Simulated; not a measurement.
Run report: GdMg3, single-point calculation

- system: GdMg3 (Fm-3m, 4 atoms in the cell)
- method: DFT, PBE, plane waves, PAW, Ueff = 5 eV on Gd f, spin-polarised

The structure was built on a prototype by a generator; it need not be a known phase. Figures and captions count atoms from 1; the log counts them from 0 in places.

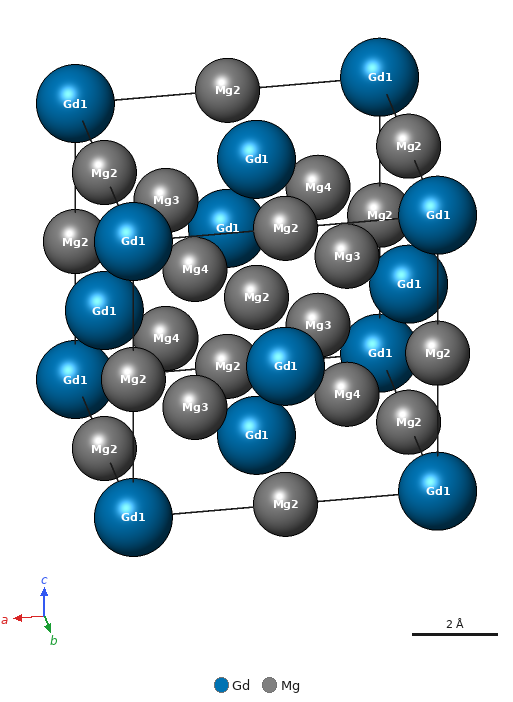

Fig. 1: The input geometry (spheres-only view of the cell 4 times as large as that of the calculation, set on its symmetry axes, seen at an oblique angle; atoms are numbered from 1 in the order of the input). An atom can appear more than once, as a periodic image.

### Input file
```yaml
crystal:
  lattice:
    - [0.0, 3.6782781359, 3.6782781359]
    - [3.6782781359, 0.0, 3.6782781359]
    - [3.6782781359, 3.6782781359, 0.0]
  atoms:
    - { symbol: Gd, position: [0.0, 0.0, 0.0], spin: 7.7 }
    - { symbol: Mg, position: [0.5, 0.5, 0.5] }
    - { symbol: Mg, position: [0.25, 0.25, 0.25] }
    - { symbol: Mg, position: [0.75, 0.75, 0.75] }
basis:
  ecutwfc: 420
kpoints:
  mp_grid: { grid: [8, 8, 8] }
hamiltonian:
  xc: pbe
  hubbard: { sites: [{ species: Gd, l: f, u_eff: 5.0 }], double_counting: fll }
scf:
  occupations: { method: gaussian, width: 0.3 }
  lower_state_search: "off"
  mixing: { preconditioner: resta }
output:
  forces: true
  eigenvalues: true
  stress: true
magnetization:
  spin_polarized: true
```

Machine: 8 threads of Intel Xeon @ 2.50GHz (Skylake/Cascade Lake), 32 GiB of memory available, shared host.

Command:
```bash
dft run input.yaml --threads 8 --pin off --max-ram 14336MiB --backend cpu --events-out ev --progress --plain --runs-dir out
```

### Log
```
Gd: projections on atomic orbitals take those of the free atom [Kr 4d10] 4f7 5s2 5p6 5d1 6s2, of charge +0.00 (hamiltonian.pseudopotentials.projection_atoms); the dataset's partial waves leave at most 2.5e-4 of an orbital's norm unspanned inside its sphere
Mg: projections on atomic orbitals take those of the free atom [He] 2s2 2p6 3s2, of charge +0.00 (hamiltonian.pseudopotentials.projection_atoms); the dataset's partial waves leave at most 2.0e-8 of an orbital's norm unspanned inside its sphere
Engine: dft, x86_64-unknown-linux-gnu
Pseudopotentials: kind: paw
Pseudopotential: Gd, paw, valence charge 18, recommended cutoff 420 eV (normal), Gd.paw
Pseudopotential: Mg, paw, valence charge 10, recommended cutoff 420 eV (normal), Mg.paw
Functional definition: PBE
  parameter kappa = 0.804
  parameter beta = 0.06672455060314922
  exchange = pbe_x(kappa = kappa, mu = beta*pi^2/3)
  correlation = pbe_c(beta = beta)
Crystal: 4 atoms, lattice volume = 99.532 Å³
Basis set: ecut = 420 eV, 1917 PW (Γ), exchange–correlation on 72×72×72 points (8 copies of the dense FFT grid, shifted against one another)
Bands: 34, of which v1, the nominal top of the filled ones, is band 24 counted from 1 (23 counted from 0)
Symmetry: 48 space group operations
Space group: Fm-3m (ITA 225), of the structure as read, at distance tolerance 4.6e-5 Å
Magnetic group: BNS 225.116 (UNI 1618), of the structure as read, at distance tolerance 4.6e-5 Å
k-points: 29 of 512
Non-local potential: Gd, projectors of the file, l = 0: 3, l = 1: 2, l = 2: 2, l = 3: 3
Non-local potential: Mg, projectors of the file, l = 0: 3, l = 1: 2, l = 2: 1
PAW form: soft (Blöchl's): semilocal exchange-correlation on the pseudo side does not see the compensation charge
PAW one-centre angular grid: Gd, 590 points (default); XC on 64 Gauss nodes
PAW one-centre angular grid: Mg, 110 points (default); XC on 64 Gauss nodes
Initial density: superposition of atomic densities (chi_scale 0.1, normalization cell)
Starting moments: Σ|m| = 7.7 μB on 1 of 4 sites
Initial wavefunctions: pseudopotential atomic-orbital guess
Functional: x = pbe(κ = 0.804, μ = 0.2195149727645171), c = pbe(β = 0.06672455060314922)
iter 1 solved again at ethr=2.54e-3 eV; its pass at ethr=3.10e-3 eV (dr2=1.22e0 eV) is discarded
SCF iter   1: F=—  HF=-15101.411590 eV  |F-HF|=—  |Δ(HF+E_count)|=         —  Δρ=1.60e-1 (↑1.26e-1 ↓1.60e-1)  dr2=1.22e0  dr2_m=1.86e1  M=7.835 μB ∫|m|=7.916 μB  β_m=1.00  ethr=2.54e-3  ⟨swp⟩=1.0  Hψ=10138  notcnv=0
preconditioner: resta → none: no Penn estimate of ε∞ (the spectrum reads as a metal's), so the residual is mixed unfiltered; type scf.mixing.eps_inf to filter at a value of your own  [metal: Δε(μ)=0.107 eV  Ē_g=6.392 eV  σ=0.300 eV  W_gap=0.19  ℏωp=14.9 eV]
SCF iter   2: F=—  HF=-15097.779426 eV  |F-HF|=—  |Δ(HF+E_count)|=    3.63e0  Δρ=2.09e-2 (↑7.11e-3 ↓2.09e-2)  dr2=2.37e-1  dr2_m=1.45e-1  M=7.547 μB ∫|m|=7.684 μB  β_m=0.30  ethr=2.54e-3  ⟨swp⟩=2.7  Hψ=3781  notcnv=0
SCF iter   3: F=—  HF=-15101.155405 eV  |F-HF|=—  |Δ(HF+E_count)|=    3.38e0  Δρ=1.10e-2 (↑8.03e-3 ↓1.10e-2)  dr2=3.11e-2  dr2_m=7.54e-2  M=7.499 μB ∫|m|=7.635 μB  β_m=0.30  ethr=4.95e-4  ⟨swp⟩=2.0  Hψ=3323  notcnv=0  defer=1
SCF iter   4: F=—  HF=-15102.632407 eV  |F-HF|=—  |Δ(HF+E_count)|=    1.48e0  Δρ=6.62e-3 (↑5.84e-3 ↓6.62e-3)  dr2=5.76e-3  dr2_m=3.45e-2  M=7.459 μB ∫|m|=7.591 μB  β_m=0.30  ethr=6.48e-5  ⟨swp⟩=2.0  Hψ=3300  notcnv=0  defer=1
SCF iter   5: F=—  HF=-15103.298183 eV  |F-HF|=—  |Δ(HF+E_count)|=   6.66e-1  Δρ=5.03e-3 (↑5.03e-3 ↓3.89e-3)  dr2=2.47e-3  dr2_m=1.80e-2  M=7.445 μB ∫|m|=7.574 μB  β_m=0.30  ethr=1.20e-5  ⟨swp⟩=2.1  Hψ=3362  notcnv=0  defer=2
SCF iter   6: F=—  HF=-15103.605913 eV  |F-HF|=—  |Δ(HF+E_count)|=   3.08e-1  Δρ=3.09e-3 (↑3.09e-3 ↓2.54e-3)  dr2=2.09e-4  dr2_m=7.23e-3  M=7.423 μB ∫|m|=7.550 μB  β_m=0.30  ethr=5.15e-6  ⟨swp⟩=2.0  Hψ=3562  notcnv=0  defer=3
SCF iter   7: F=—  HF=-15103.757733 eV  |F-HF|=—  |Δ(HF+E_count)|=   1.52e-1  Δρ=1.95e-3 (↑1.95e-3 ↓1.66e-3)  dr2=4.61e-5  dr2_m=2.98e-3  M=7.410 μB ∫|m|=7.533 μB  β_m=0.30  ethr=4.36e-7  ⟨swp⟩=2.5  Hψ=3548  notcnv=0  defer=3
SCF iter   8: F=—  HF=-15103.833077 eV  |F-HF|=—  |Δ(HF+E_count)|=   7.53e-2  Δρ=1.21e-3 (↑1.06e-3 ↓1.21e-3)  dr2=3.54e-5  dr2_m=1.16e-3  M=7.399 μB ∫|m|=7.521 μB  β_m=0.30  ethr=9.60e-8  ⟨swp⟩=3.0  Hψ=3931  notcnv=0  defer=5
SCF iter   9: F=—  HF=-15103.870672 eV  |F-HF|=—  |Δ(HF+E_count)|=   3.76e-2  Δρ=8.36e-4 (↑8.36e-4 ↓7.79e-4)  dr2=2.22e-6  dr2_m=5.94e-4  M=7.390 μB ∫|m|=7.510 μB  β_m=0.30  ethr=7.37e-8  ⟨swp⟩=2.7  Hψ=3392  notcnv=0  defer=5
Mixer restart at iter 9: flushing history
spin-set hold released at iteration 9 (site moments contracting): the magnetisation degrees of freedom join the quasi-Newton model from the next iteration; the mixer history was flushed
SCF iter  10: F=—  HF=-15103.889572 eV  |F-HF|=—  |Δ(HF+E_count)|=   1.89e-2  Δρ=5.97e-4 (↑5.97e-4 ↓5.42e-4)  dr2=2.86e-6  dr2_m=2.96e-4  M=7.383 μB ∫|m|=7.502 μB  β_m=0.65  ethr=4.62e-9  ⟨swp⟩=3.1  Hψ=3943  notcnv=0  defer=5
SCF iter  11: F=—  HF=-15103.908699 eV  |F-HF|=—  |Δ(HF+E_count)|=   1.91e-2  Δρ=2.22e-4 (↑2.22e-4 ↓1.34e-4)  dr2=1.06e-5  dr2_m=2.72e-5  M=7.363 μB ∫|m|=7.476 μB  β_m=0.73  ethr=4.62e-9  ⟨swp⟩=4.1  Hψ=5182  notcnv=0  defer=5
SCF iter  12: F=—  HF=-15103.908735 eV  |F-HF|=—  |Δ(HF+E_count)|=   3.58e-5  Δρ=7.66e-5 (↑5.21e-5 ↓7.66e-5)  dr2=4.66e-6  dr2_m=3.09e-6  M=7.361 μB ∫|m|=7.472 μB  β_m=0.75  ethr=4.62e-9  ⟨swp⟩=3.0  Hψ=3486  notcnv=0  defer=5
SCF iter  13: F=—  HF=-15103.908746 eV  |F-HF|=—  |Δ(HF+E_count)|=   1.17e-5  Δρ=6.12e-5 (↑6.12e-5 ↓2.63e-5)  dr2=6.71e-6  dr2_m=1.33e-6  M=7.359 μB ∫|m|=7.469 μB  β_m=0.65  ethr=4.62e-9  ⟨swp⟩=2.9  Hψ=3354  notcnv=0  defer=5
SCF iter  14: F=—  HF=-15103.908748 eV  |F-HF|=—  |Δ(HF+E_count)|=   1.37e-6  Δρ=3.03e-5 (↑3.03e-5 ↓2.05e-5)  dr2=6.76e-7  dr2_m=4.18e-7  M=7.358 μB ∫|m|=7.468 μB  β_m=0.64  ethr=4.62e-9  ⟨swp⟩=2.1  Hψ=2835  notcnv=0  defer=5
SCF iter  15: F=—  HF=-15103.908748 eV  |F-HF|=—  |Δ(HF+E_count)|=   8.34e-7  Δρ=1.25e-5 (↑1.25e-5 ↓1.02e-5)  dr2=8.59e-8  dr2_m=1.04e-7  M=7.357 μB ∫|m|=7.467 μB  β_m=0.82  ethr=2.08e-10  ⟨swp⟩=4.8  Hψ=8192  notcnv=0
SCF iter  16: F=-15103.908749 eV  HF=-15103.908749 eV  |F-HF|=7.45e-9  |Δ(HF+E_count)|=   5.75e-7  Δρ=1.88e-6 (↑1.88e-6 ↓1.79e-6)  dr2=2.21e-9  dr2_m=2.76e-9  M=7.357 μB ∫|m|=7.466 μB  ethr=1.79e-10  ⟨swp⟩=6.7  Hψ=7562  notcnv=0
SCF 1 converged in 16 iterations: F = -15103.908749 eV  dr2 = 2.21e-9
  greatest PAW one-centre occupation: 1.000 electrons in one spin orbital (limit 2), on the Mg atom at site 3 (counted from 0), in its partial waves of l = 0
```

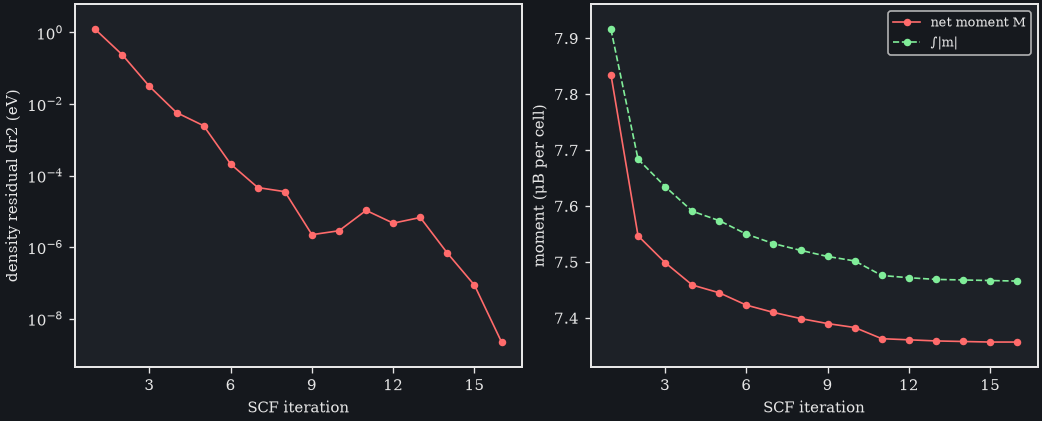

Fig. 2: Convergence of the self-consistent field: density residual dr2 and magnetic moment against the SCF iteration. The residual comes down, with one marked jump up, by a factor of about 4, at step 11. The net moment goes from 7.8 to 7.4 μB per cell.

```
SCF converged after 16 iterations
Magnetization: 7.3569 μB (27.6784 up, 20.3216 down)
Absolute magnetization: 7.4665 μB (∫|ρ↑−ρ↓|, with the PAW one-centre terms)
Spin contamination: 0.0387 ħ² per cell (⟨S²⟩ above its minimum at these occupations)
Per-site moments (μB) at R_I (Å): [(7.1924811094481536, 1.314011451998136), (-0.029582194892998185, 1.3140114519981363), (0.01187759817126249, 1.3140114519981363), (0.011877598171264134, 1.314011451998136)]
Free energy (F): -15103.908749 eV
Harris-Foulkes:  -15103.908749 eV  (|F-HF|=7.45e-9)
Internal energy: -15103.823922 eV  (E = F + TS)
E sigma→0 (E₀):  -15103.866336 eV
Entropy (-TS):   -0.084827 eV (-21.207 meV/atom)
Fermi energy:    7.919787 eV
--- Per-component energies (eV) ---
  E_band       = -1132.495652
  E_kinetic    = 629.374987
  E_local      = -7002.324621  (includes V_loc(G=0)·N_el)
  E_nonlocal   = 571.582432
  E_hartree    = 2617.285372
  E_xc         = -319.532712
  E_vxc        = -364.189777  (∫ρ·V_xc dr)
  E_hubbard    = 0.033048  (on-site DFT+U / exact-exchange correction)
  E_vhub       = -17.458235  (the Hubbard potential's part of the band-sum identity)
  E_paw        = -7323.960513  (= ΣΔE_a)
  E_vpaw       = -184.053310  (= ΣTr[D̂ρ^β])
  E_aug_tail   = -0.000011  (compensation charges beyond the density's cutoff)
  E_ewald      = -4276.281904
  E_smearing   = -0.084827  (= −TS)
  E_closure    = 0.000000  (closes the sum)
  Σ components = -15103.908749   (vs F -15103.908749, Δ=0.00e0)
--- Forces (eV/Å), atoms counted from 1 ---
  atom   1  Gd    -0.00000000     0.00000000     0.00000000
  atom   2  Mg     0.00000000     0.00000000     0.00000000
  atom   3  Mg     0.00000000     0.00000000     0.00000000
  atom   4  Mg    -0.00000000     0.00000000    -0.00000000
  max |Σ_I F_I| component: 1.16e-18 eV/Å
--- Stress (GPa, compression-positive) ---
       -0.007296       0.000000       0.000000
        0.000000      -0.007296      -0.000000
        0.000000      -0.000000      -0.007296
  P = ⅓ Tr σ = -0.0073 GPa (-0.073 kbar)
--- Band table (eV; the first three rows and the last of 58) ---
  k-point 0 ↑: bands = ["-67.7444", "-67.6513", "-67.6512", "-37.8729", "-34.4964", "-34.4964", "-34.4964", "-34.4069", "-34.4069", "-34.4069", "-34.4038", "-34.4038", "-34.4038", "-15.2310", "-15.2310", "-15.2310", "-0.1371", "-0.1244", "-0.1244", "-0.1244", "-0.1154", "-0.1154", "-0.1154", "1.6204", "7.0436", "7.0436", "7.0436", "8.4989", "8.4989", "9.9952", "9.9952", "9.9952", "10.3955", "12.3130"]
  k-point 1 ↑: bands = ["-67.7444", "-67.6513", "-67.6512", "-37.8729", "-34.4964", "-34.4964", "-34.4964", "-34.4067", "-34.4067", "-34.4067", "-34.4040", "-34.4039", "-34.4039", "-15.2333", "-15.2313", "-15.2313", "-0.1364", "-0.1243", "-0.1235", "-0.1235", "-0.1168", "-0.1168", "-0.1154", "1.7708", "6.6692", "7.0928", "7.0928", "8.2896", "8.2896", "9.5617", "10.3935", "10.3935", "10.8286", "12.1548"]
  k-point 2 ↑: bands = ["-67.7444", "-67.6513", "-67.6512", "-37.8729", "-34.4965", "-34.4965", "-34.4963", "-34.4064", "-34.4064", "-34.4062", "-34.4044", "-34.4042", "-34.4042", "-15.2388", "-15.2321", "-15.2321", "-0.1347", "-0.1242", "-0.1220", "-0.1220", "-0.1194", "-0.1194", "-0.1153", "2.2106", "5.8293", "7.1066", "7.1066", "8.2047", "8.2047", "8.9662", "10.7219", "10.8318", "10.8318", "12.1586"]
  k-point 28 ↓: bands = ["-67.7515", "-67.6508", "-67.6508", "-34.7154", "-34.5045", "-34.5044", "-34.5044", "-34.4069", "-34.4048", "-34.4048", "-34.4035", "-34.4034", "-34.4021", "-12.9154", "-12.9154", "-12.9080", "4.7814", "5.1822", "5.1822", "5.8905", "8.9154", "8.9154", "9.4655", "10.0955", "10.1509", "10.1654", "10.1697", "10.1697", "10.1938", "10.2149", "10.2149", "10.9190", "12.8962", "13.4864"]
Occupation matrices written to [file]
```

### Results in brief

| quantity | value |
| --- | --- |
| outcome | converged |
| space group (tolerance 0.01 Å) | Fm-3m (225) |
| electrons treated | 48 |
| free energy | −15103.9087 eV |
| Fermi energy | 7.920 eV |
| gap on the k-point mesh | none (metallic) |
| net moment of the cell | 7.36 μB |
| integrated absolute moment | 7.47 μB |
| pressure | −0.01 GPa |
| largest force (length of the vector) | under 0.001 eV/Å |
| wall time | 3 s (CPU time 20 s) |
| peak memory | 0.69 GiB |

### Remarks

Settings chosen away from the usual ones: scf.occupations.width set to 0.3 (from 0.05); scf.mixing.preconditioner set to resta; hamiltonian.hubbard set to {"sites": [{"species": "Gd", "l": "f", "u_eff": 5.0}], "double_counting": "fll"}. These settings are looser than, or depart from, a standard set-up, so the numbers are not reference values for this system. DFT+U on an f shell has many self-consistent states, and spin–orbit coupling is left out here.
